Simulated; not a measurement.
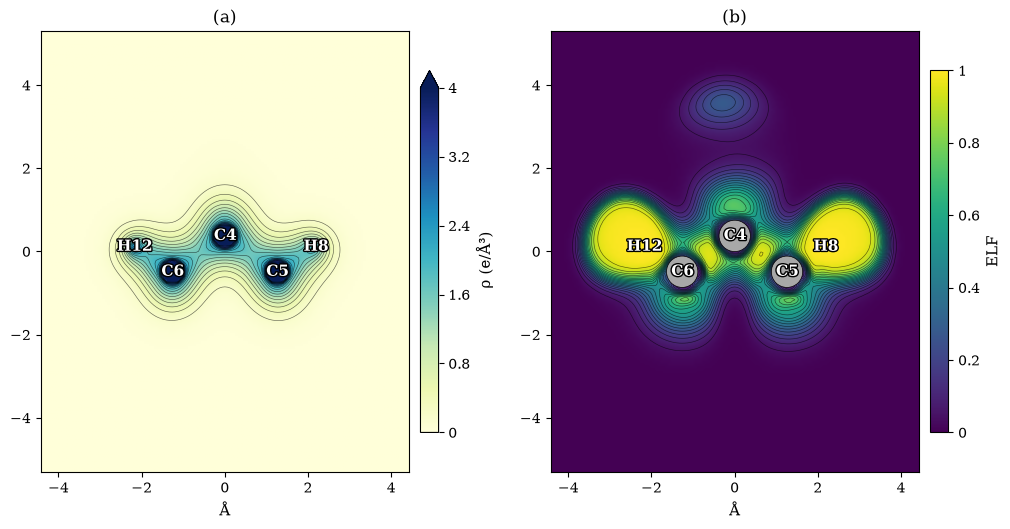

Figure. C₃H₉Ga. (a) electron density; (b) electron localisation function on the plane of atoms C4, C6 and H12. Grey discs cover the atomic cores in the ELF map.

Geometry: PBE0-D4/def2-SVP.

Method: RKS PBE0-D4/def2-TZVP.

Input file:

```
crystal:
  periodic: [false, false, false]
  atoms:
    - {symbol: Ga, position_ang: [1.298682, 1.358126, -0.036842]}
    - {symbol: H, position_ang: [2.870244, 1.418236, 0.082245]}
    - {symbol: H, position_ang: [0.480582, 2.708879, -0.116744]}
    - {symbol: C, position_ang: [0.285053, -0.353959, -0.054444]}
    - {symbol: C, position_ang: [-0.681910, -0.412806, -1.234796]}
    - {symbol: C, position_ang: [-0.453210, -0.522161, 1.274590]}
    - {symbol: H, position_ang: [1.017484, -1.174216, -0.152496]}
    - {symbol: H, position_ang: [-0.166441, -0.360245, -2.207854]}
    - {symbol: H, position_ang: [-1.412375, 0.413392, -1.204842]}
    - {symbol: H, position_ang: [-1.261627, -1.353937, -1.228288]}
    - {symbol: H, position_ang: [-1.030373, -1.464764, 1.290815]}
    - {symbol: H, position_ang: [0.229445, -0.550344, 2.140228]}
    - {symbol: H, position_ang: [-1.175553, 0.293811, 1.448416]}
basis:
  gaussian: {orbitals: def2-TZVP, initial_orbitals: start.molden}
hamiltonian: {xc: pbe0, dispersion: d4}
scf: {omitted_lower_state_checks: [starts]}
output: {orbitals: {seedname: orbitals}}
```

Launched as:

```sh
dft run in.yaml --threads 4 --pin off --events-out ev --progress --plain --max-ram 3916MiB
```

Q: Read the bonding off the picture.

A:
- The plane passes through C and H nuclei.
- C–C (1.53 Å): the density is about 1.6 e/Å³ at the midpoint; the ELF peaks at about 0.95 between the atoms; a covalent bond.
- C–H (1.10 Å): the density is about 1.9 e/Å³ at the midpoint; the ELF climbs to about 1 towards the hydrogen, as it does in any bond to H; a covalent bond by its length.

The PBE0-D4/def2-TZVP single point behind this (13 atoms in its input) took 3.7 s (wall time) on 4 threads of Arm Neoverse V1. The host was shared with other jobs. The program was a development build.
